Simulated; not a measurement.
## WH2BrClOF4: molecular dynamics (part 1 of 3)

The run: molecular dynamics of WH2BrClOF4. Method and program: RKS PBE/def2-SVP.

It belongs to a series of runs on one base structure; here: dynamics from the highest image of the converged band. Figures and captions count atoms from 1; the log counts them from 0 in places.

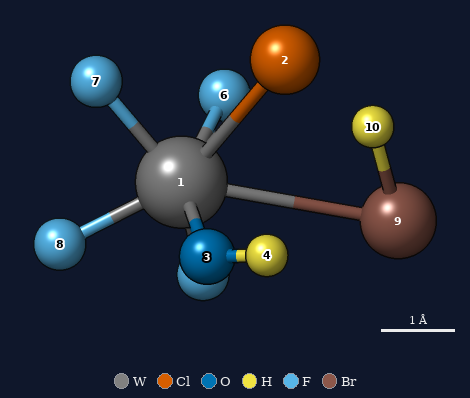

*The structure as given in the input (ball-and-stick view, seen at a tilt; atoms are numbered from 1 in the order of the input). Sticks mark near contacts.*

Bond lengths as drawn: Br–H 1.62 Å, Br–W 3.02 Å, Cl–W 2.64 Å, F–W 1.86 to 1.87 Å, H–O 0.98 Å and O–W 1.86 Å.

### Input file
```yaml
crystal:
  periodic: [false, false, false]
  atoms:
    - { symbol: W, position_ang: [0.088585, -0.002075, -0.152852] }
    - { symbol: Cl, position_ang: [0.643408, -0.664739, 2.337619] }
    - { symbol: O, position_ang: [1.927298, -0.269382, -0.232936] }
    - { symbol: H, position_ang: [2.582418, -0.066372, 0.46716] }
    - { symbol: F, position_ang: [-0.078597, 1.557636, -1.171252] }
    - { symbol: F, position_ang: [-1.396565, 0.690495, 0.736965] }
    - { symbol: F, position_ang: [-0.73617, -1.65639, 0.135067] }
    - { symbol: F, position_ang: [0.000959, -0.707257, -1.885587] }
    - { symbol: Br, position_ang: [1.233039, 2.288271, 1.452149] }
    - { symbol: H, position_ang: [1.049027, 0.947111, 2.340166] }
basis:
  gaussian: { orbitals: def2-SVP }
hamiltonian:
  xc: pbe
md:
  timestep: 0.5
  n_steps: 200
  ensemble: nve
  temperature: 100.0
  initial_velocities: maxwell_boltzmann
  seed: 3969
```

Launched with:
```bash
dft run input.yaml --threads 4 --pin off --max-ram 5120MiB --backend cpu --events-out ev --progress --plain --runs-dir out
```

### What the program printed
```
Engine: dft, aarch64-unknown-linux-gnu
Functional definition: PBE
  parameter kappa = 0.804
  parameter beta = 0.06672455060314922
  exchange = pbe_x(kappa = kappa, mu = beta*pi^2/3)
  correlation = pbe_c(beta = beta)
1698 factors; their error is unknown
mean field evaluation 1: about -97283.7161 eV, gradient 9.4e1 eV
mean field evaluation 2: about -97013.3264 eV, gradient 3.4e2 eV
mean field evaluation 4: about -97294.7797 eV, gradient 5.4e1 eV
mean field evaluation 8: about -97299.8773 eV, gradient 1.8e0 eV
mean field evaluation 16: about -97299.7559 eV, gradient 5.2e-2 eV
mean field -97299.75593456 eV, -3575.7000784519 hartree, gradient 2.4e-5 eV, S^2 0.000000; 0 other end points of the search recorded, 0 dependent functions left out
the calculation of the forces begins
reference -97299.75600245 eV, -3575.7000809468 hartree; 56, 56 occupied and 106, 106 virtual orbitals, 1698 factors
md step     0: t =     0.00 fs  T =   100.0 K  F+E_penalty+E_count = -97299.75593456 eV  E_kin = 0.103408 eV  conserved = -97299.65252656 eV  (37 SCF iters)
these checks for a lower state are left out or cut short: starts, cluster_reference, orbital_swaps, neighbouring_geometries, increment
1698 factors; their error is unknown
mean field evaluation 32: about -97299.7541 eV, gradient 1.7e-5 eV
mean field -97299.75406325 eV, -3575.7000096825 hartree, gradient 1.7e-5 eV, S^2 0.000000; 0 other end points of the search recorded, 0 dependent functions left out
the calculation of the forces begins
reference -97299.75413114 eV, -3575.7000121773 hartree; 56, 56 occupied and 106, 106 virtual orbitals, 1698 factors
md step     1: t =     0.50 fs  T =    98.2 K  F+E_penalty+E_count = -97299.75406325 eV  E_kin = 0.101585 eV  conserved = -97299.65247864 eV  (34 SCF iters)
[... from here on the SCF iterations and repeated set-up lines of each step are left out, up to the last step ...]
md step     2: t =     1.00 fs  T =    94.2 K  F+E_penalty+E_count = -97299.74974906 eV  E_kin = 0.097369 eV  conserved = -97299.65237986 eV  (34 SCF iters)
md step     3: t =     1.50 fs  T =    89.2 K  F+E_penalty+E_count = -97299.74452206 eV  E_kin = 0.092248 eV  conserved = -97299.65227411 eV  (34 SCF iters)
md step     4: t =     2.00 fs  T =    84.9 K  F+E_penalty+E_count = -97299.74003753 eV  E_kin = 0.087837 eV  conserved = -97299.65220100 eV  (34 SCF iters)
md step     5: t =     2.50 fs  T =    82.5 K  F+E_penalty+E_count = -97299.73745110 eV  E_kin = 0.085268 eV  conserved = -97299.65218350 eV  (33 SCF iters)
md step     6: t =     3.00 fs  T =    82.0 K  F+E_penalty+E_count = -97299.73704002 eV  E_kin = 0.084814 eV  conserved = -97299.65222585 eV  (35 SCF iters)
md step     7: t =     3.50 fs  T =    83.0 K  F+E_penalty+E_count = -97299.73813396 eV  E_kin = 0.085821 eV  conserved = -97299.65231293 eV  (34 SCF iters)
md step     8: t =     4.00 fs  T =    84.1 K  F+E_penalty+E_count = -97299.73936340 eV  E_kin = 0.086951 eV  conserved = -97299.65241197 eV  (34 SCF iters)
md step     9: t =     4.50 fs  T =    83.8 K  F+E_penalty+E_count = -97299.73918228 eV  E_kin = 0.086702 eV  conserved = -97299.65248066 eV  (34 SCF iters)
md step    10: t =     5.00 fs  T =    81.3 K  F+E_penalty+E_count = -97299.73653641 eV  E_kin = 0.084055 eV  conserved = -97299.65248158 eV  (34 SCF iters)
md step    11: t =     5.50 fs  T =    76.4 K  F+E_penalty+E_count = -97299.73143607 eV  E_kin = 0.079033 eV  conserved = -97299.65240310 eV  (34 SCF iters)
md step    12: t =     6.00 fs  T =    70.4 K  F+E_penalty+E_count = -97299.72511114 eV  E_kin = 0.072836 eV  conserved = -97299.65227542 eV  (34 SCF iters)
md step    13: t =     6.50 fs  T =    65.1 K  F+E_penalty+E_count = -97299.71952730 eV  E_kin = 0.067364 eV  conserved = -97299.65216346 eV  (34 SCF iters)
md step    14: t =     7.00 fs  T =    62.1 K  F+E_penalty+E_count = -97299.71639553 eV  E_kin = 0.064265 eV  conserved = -97299.65213086 eV  (34 SCF iters)
md step    15: t =     7.50 fs  T =    61.9 K  F+E_penalty+E_count = -97299.71622136 eV  E_kin = 0.064027 eV  conserved = -97299.65219486 eV  (34 SCF iters)
md step    16: t =     8.00 fs  T =    63.6 K  F+E_penalty+E_count = -97299.71803280 eV  E_kin = 0.065716 eV  conserved = -97299.65231641 eV  (34 SCF iters)
md step    17: t =     8.50 fs  T =    65.3 K  F+E_penalty+E_count = -97299.71996724 eV  E_kin = 0.067541 eV  conserved = -97299.65242671 eV  (34 SCF iters)
md step    18: t =     9.00 fs  T =    65.6 K  F+E_penalty+E_count = -97299.72030814 eV  E_kin = 0.067835 eV  conserved = -97299.65247288 eV  (34 SCF iters)
md step    19: t =     9.50 fs  T =    63.7 K  F+E_penalty+E_count = -97299.71830868 eV  E_kin = 0.065867 eV  conserved = -97299.65244166 eV  (34 SCF iters)
md step    20: t =    10.00 fs  T =    60.0 K  F+E_penalty+E_count = -97299.71441558 eV  E_kin = 0.062058 eV  conserved = -97299.65235721 eV  (34 SCF iters)
md step    21: t =    10.50 fs  T =    55.8 K  F+E_penalty+E_count = -97299.70992275 eV  E_kin = 0.057663 eV  conserved = -97299.65225942 eV  (37 SCF iters)
md step    22: t =    11.00 fs  T =    52.4 K  F+E_penalty+E_count = -97299.70635057 eV  E_kin = 0.054164 eV  conserved = -97299.65218690 eV  (34 SCF iters)
md step    23: t =    11.50 fs  T =    50.9 K  F+E_penalty+E_count = -97299.70483862 eV  E_kin = 0.052674 eV  conserved = -97299.65216440 eV  (34 SCF iters)
md step    24: t =    12.00 fs  T =    51.8 K  F+E_penalty+E_count = -97299.70574253 eV  E_kin = 0.053543 eV  conserved = -97299.65219944 eV  (34 SCF iters)
md step    25: t =    12.50 fs  T =    54.4 K  F+E_penalty+E_count = -97299.70850912 eV  E_kin = 0.056227 eV  conserved = -97299.65228170 eV  (34 SCF iters)
md step    26: t =    13.00 fs  T =    57.5 K  F+E_penalty+E_count = -97299.71184608 eV  E_kin = 0.059462 eV  conserved = -97299.65238404 eV  (34 SCF iters)
md step    27: t =    13.50 fs  T =    59.7 K  F+E_penalty+E_count = -97299.71416064 eV  E_kin = 0.061693 eV  conserved = -97299.65246757 eV  (34 SCF iters)
md step    28: t =    14.00 fs  T =    59.7 K  F+E_penalty+E_count = -97299.71417713 eV  E_kin = 0.061684 eV  conserved = -97299.65249336 eV  (34 SCF iters)
md step    29: t =    14.50 fs  T =    57.1 K  F+E_penalty+E_count = -97299.71153794 eV  E_kin = 0.059097 eV  conserved = -97299.65244073 eV  (34 SCF iters)
md step    30: t =    15.00 fs  T =    53.0 K  F+E_penalty+E_count = -97299.70709586 eV  E_kin = 0.054769 eV  conserved = -97299.65232681 eV  (34 SCF iters)
md step    31: t =    15.50 fs  T =    48.8 K  F+E_penalty+E_count = -97299.70262951 eV  E_kin = 0.050423 eV  conserved = -97299.65220666 eV  (34 SCF iters)
md step    32: t =    16.00 fs  T =    46.3 K  F+E_penalty+E_count = -97299.69998976 eV  E_kin = 0.047843 eV  conserved = -97299.65214675 eV  (34 SCF iters)
md step    33: t =    16.50 fs  T =    46.3 K  F+E_penalty+E_count = -97299.70009504 eV  E_kin = 0.047913 eV  conserved = -97299.65218155 eV  (34 SCF iters)
md step    34: t =    17.00 fs  T =    48.5 K  F+E_penalty+E_count = -97299.70241391 eV  E_kin = 0.050125 eV  conserved = -97299.65228899 eV  (34 SCF iters)
md step    35: t =    17.50 fs  T =    51.1 K  F+E_penalty+E_count = -97299.70529413 eV  E_kin = 0.052888 eV  conserved = -97299.65240637 eV  (35 SCF iters)
md step    36: t =    18.00 fs  T =    52.6 K  F+E_penalty+E_count = -97299.70690536 eV  E_kin = 0.054432 eV  conserved = -97299.65247324 eV  (35 SCF iters)
md step    37: t =    18.50 fs  T =    51.9 K  F+E_penalty+E_count = -97299.70617336 eV  E_kin = 0.053710 eV  conserved = -97299.65246318 eV  (35 SCF iters)
md step    38: t =    19.00 fs  T =    49.1 K  F+E_penalty+E_count = -97299.70320674 eV  E_kin = 0.050817 eV  conserved = -97299.65238944 eV  (35 SCF iters)
md step    39: t =    19.50 fs  T =    45.3 K  F+E_penalty+E_count = -97299.69911699 eV  E_kin = 0.046828 eV  conserved = -97299.65228849 eV  (35 SCF iters)
md step    40: t =    20.00 fs  T =    41.8 K  F+E_penalty+E_count = -97299.69546015 eV  E_kin = 0.043259 eV  conserved = -97299.65220135 eV  (34 SCF iters)
md step    41: t =    20.50 fs  T =    40.1 K  F+E_penalty+E_count = -97299.69359978 eV  E_kin = 0.041442 eV  conserved = -97299.65215769 eV  (34 SCF iters)
md step    42: t =    21.00 fs  T =    40.7 K  F+E_penalty+E_count = -97299.69422163 eV  E_kin = 0.042050 eV  conserved = -97299.65217182 eV  (34 SCF iters)
md step    43: t =    21.50 fs  T =    43.4 K  F+E_penalty+E_count = -97299.69710306 eV  E_kin = 0.044863 eV  conserved = -97299.65223972 eV  (38 SCF iters)
md step    44: t =    22.00 fs  T =    47.2 K  F+E_penalty+E_count = -97299.70117941 eV  E_kin = 0.048840 eV  conserved = -97299.65233981 eV  (34 SCF iters)
md step    45: t =    22.50 fs  T =    50.7 K  F+E_penalty+E_count = -97299.70489723 eV  E_kin = 0.052462 eV  conserved = -97299.65243530 eV  (34 SCF iters)
md step    46: t =    23.00 fs  T =    52.5 K  F+E_penalty+E_count = -97299.70679599 eV  E_kin = 0.054311 eV  conserved = -97299.65248476 eV  (34 SCF iters)
md step    47: t =    23.50 fs  T =    51.9 K  F+E_penalty+E_count = -97299.70615400 eV  E_kin = 0.053695 eV  conserved = -97299.65245882 eV  (34 SCF iters)
md step    48: t =    24.00 fs  T =    49.4 K  F+E_penalty+E_count = -97299.70342335 eV  E_kin = 0.051062 eV  conserved = -97299.65236114 eV  (34 SCF iters)
md step    49: t =    24.50 fs  T =    46.3 K  F+E_penalty+E_count = -97299.70014535 eV  E_kin = 0.047908 eV  conserved = -97299.65223769 eV  (34 SCF iters)
md step    50: t =    25.00 fs  T =    44.6 K  F+E_penalty+E_count = -97299.69823279 eV  E_kin = 0.046076 eV  conserved = -97299.65215665 eV  (34 SCF iters)
md step    51: t =    25.50 fs  T =    45.2 K  F+E_penalty+E_count = -97299.69892574 eV  E_kin = 0.046758 eV  conserved = -97299.65216774 eV  (34 SCF iters)
md step    52: t =    26.00 fs  T =    48.1 K  F+E_penalty+E_count = -97299.70205150 eV  E_kin = 0.049786 eV  conserved = -97299.65226563 eV  (34 SCF iters)
md step    53: t =    26.50 fs  T =    51.9 K  F+E_penalty+E_count = -97299.70610734 eV  E_kin = 0.053714 eV  conserved = -97299.65239329 eV  (34 SCF iters)
md step    54: t =    27.00 fs  T =    54.8 K  F+E_penalty+E_count = -97299.70911125 eV  E_kin = 0.056628 eV  conserved = -97299.65248307 eV  (34 SCF iters)
md step    55: t =    27.50 fs  T =    55.3 K  F+E_penalty+E_count = -97299.70963862 eV  E_kin = 0.057143 eV  conserved = -97299.65249578 eV  (34 SCF iters)
md step    56: t =    28.00 fs  T =    53.2 K  F+E_penalty+E_count = -97299.70744206 eV  E_kin = 0.055007 eV  conserved = -97299.65243496 eV  (34 SCF iters)
md step    57: t =    28.50 fs  T =    49.4 K  F+E_penalty+E_count = -97299.70342455 eV  E_kin = 0.051090 eV  conserved = -97299.65233439 eV  (34 SCF iters)
md step    58: t =    29.00 fs  T =    45.3 K  F+E_penalty+E_count = -97299.69913169 eV  E_kin = 0.046895 eV  conserved = -97299.65223663 eV  (34 SCF iters)
md step    59: t =    29.50 fs  T =    42.5 K  F+E_penalty+E_count = -97299.69608358 eV  E_kin = 0.043906 eV  conserved = -97299.65217753 eV  (34 SCF iters)
md step    60: t =    30.00 fs  T =    41.6 K  F+E_penalty+E_count = -97299.69520827 eV  E_kin = 0.043032 eV  conserved = -97299.65217588 eV  (35 SCF iters)
md step    61: t =    30.50 fs  T =    42.8 K  F+E_penalty+E_count = -97299.69653036 eV  E_kin = 0.044298 eV  conserved = -97299.65223235 eV  (34 SCF iters)
md step    62: t =    31.00 fs  T =    45.3 K  F+E_penalty+E_count = -97299.69916476 eV  E_kin = 0.046837 eV  conserved = -97299.65232805 eV  (34 SCF iters)
md step    63: t =    31.50 fs  T =    47.6 K  F+E_penalty+E_count = -97299.70162423 eV  E_kin = 0.049197 eV  conserved = -97299.65242724 eV  (34 SCF iters)
md step    64: t =    32.00 fs  T =    48.3 K  F+E_penalty+E_count = -97299.70238881 eV  E_kin = 0.049903 eV  conserved = -97299.65248614 eV  (34 SCF iters)
md step    65: t =    32.50 fs  T =    46.5 K  F+E_penalty+E_count = -97299.70058993 eV  E_kin = 0.048120 eV  conserved = -97299.65247013 eV  (34 SCF iters)
md step    66: t =    33.00 fs  T =    42.7 K  F+E_penalty+E_count = -97299.69653321 eV  E_kin = 0.044158 eV  conserved = -97299.65237549 eV  (38 SCF iters)
md step    67: t =    33.50 fs  T =    38.2 K  F+E_penalty+E_count = -97299.69172510 eV  E_kin = 0.039482 eV  conserved = -97299.65224284 eV  (34 SCF iters)
md step    68: t =    34.00 fs  T =    34.9 K  F+E_penalty+E_count = -97299.68822546 eV  E_kin = 0.036082 eV  conserved = -97299.65214339 eV  (34 SCF iters)
md step    69: t =    34.50 fs  T =    34.3 K  F+E_penalty+E_count = -97299.68756355 eV  E_kin = 0.035428 eV  conserved = -97299.65213547 eV  (35 SCF iters)
md step    70: t =    35.00 fs  T =    36.4 K  F+E_penalty+E_count = -97299.68986222 eV  E_kin = 0.037639 eV  conserved = -97299.65222312 eV  (34 SCF iters)
md step    71: t =    35.50 fs  T =    40.1 K  F+E_penalty+E_count = -97299.69377662 eV  E_kin = 0.041423 eV  conserved = -97299.65235314 eV  (34 SCF iters)
md step    72: t =    36.00 fs  T =    43.4 K  F+E_penalty+E_count = -97299.69729284 eV  E_kin = 0.044840 eV  conserved = -97299.65245314 eV  (34 SCF iters)
md step    73: t =    36.50 fs  T =    44.8 K  F+E_penalty+E_count = -97299.69882988 eV  E_kin = 0.046353 eV  conserved = -97299.65247691 eV  (34 SCF iters)
md step    74: t =    37.00 fs  T =    44.0 K  F+E_penalty+E_count = -97299.69796922 eV  E_kin = 0.045547 eV  conserved = -97299.65242243 eV  (34 SCF iters)
md step    75: t =    37.50 fs  T =    41.8 K  F+E_penalty+E_count = -97299.69551023 eV  E_kin = 0.043188 eV  conserved = -97299.65232249 eV  (34 SCF iters)
md step    76: t =    38.00 fs  T =    39.4 K  F+E_penalty+E_count = -97299.69298179 eV  E_kin = 0.040760 eV  conserved = -97299.65222180 eV  (34 SCF iters)
md step    77: t =    38.50 fs  T =    38.5 K  F+E_penalty+E_count = -97299.69194665 eV  E_kin = 0.039788 eV  conserved = -97299.65215893 eV  (34 SCF iters)
md step    78: t =    39.00 fs  T =    39.9 K  F+E_penalty+E_count = -97299.69339098 eV  E_kin = 0.041236 eV  conserved = -97299.65215528 eV  (33 SCF iters)
md step    79: t =    39.50 fs  T =    43.7 K  F+E_penalty+E_count = -97299.69737226 eV  E_kin = 0.045160 eV  conserved = -97299.65221275 eV  (34 SCF iters)
md step    80: t =    40.00 fs  T =    49.0 K  F+E_penalty+E_count = -97299.70298832 eV  E_kin = 0.050675 eV  conserved = -97299.65231356 eV  (34 SCF iters)
md step    81: t =    40.50 fs  T =    54.4 K  F+E_penalty+E_count = -97299.70867289 eV  E_kin = 0.056252 eV  conserved = -97299.65242103 eV  (34 SCF iters)
md step    82: t =    41.00 fs  T =    58.3 K  F+E_penalty+E_count = -97299.71277303 eV  E_kin = 0.060282 eV  conserved = -97299.65249063 eV  (34 SCF iters)
md step    83: t =    41.50 fs  T =    59.7 K  F+E_penalty+E_count = -97299.71425243 eV  E_kin = 0.061767 eV  conserved = -97299.65248555 eV  (34 SCF iters)
md step    84: t =    42.00 fs  T =    58.8 K  F+E_penalty+E_count = -97299.71324762 eV  E_kin = 0.060848 eV  conserved = -97299.65239954 eV  (34 SCF iters)
md step    85: t =    42.50 fs  T =    56.9 K  F+E_penalty+E_count = -97299.71112992 eV  E_kin = 0.058857 eV  conserved = -97299.65227257 eV  (34 SCF iters)
md step    86: t =    43.00 fs  T =    55.8 K  F+E_penalty+E_count = -97299.70987452 eV  E_kin = 0.057698 eV  conserved = -97299.65217619 eV  (34 SCF iters)
md step    87: t =    43.50 fs  T =    56.9 K  F+E_penalty+E_count = -97299.71096719 eV  E_kin = 0.058796 eV  conserved = -97299.65217082 eV  (33 SCF iters)
md step    88: t =    44.00 fs  T =    60.2 K  F+E_penalty+E_count = -97299.71449628 eV  E_kin = 0.062234 eV  conserved = -97299.65226260 eV  (33 SCF iters)
md step    89: t =    44.50 fs  T =    64.5 K  F+E_penalty+E_count = -97299.71906258 eV  E_kin = 0.066665 eV  conserved = -97299.65239806 eV  (37 SCF iters)
```

Run time: the PBE/def2-SVP dynamics run behind this (10 atoms in its input) needed 8.8 min (wall time) on 4 threads of Arm Neoverse V2, with a peak memory of 0.29 GiB. The host was shared, and the program was a development build.
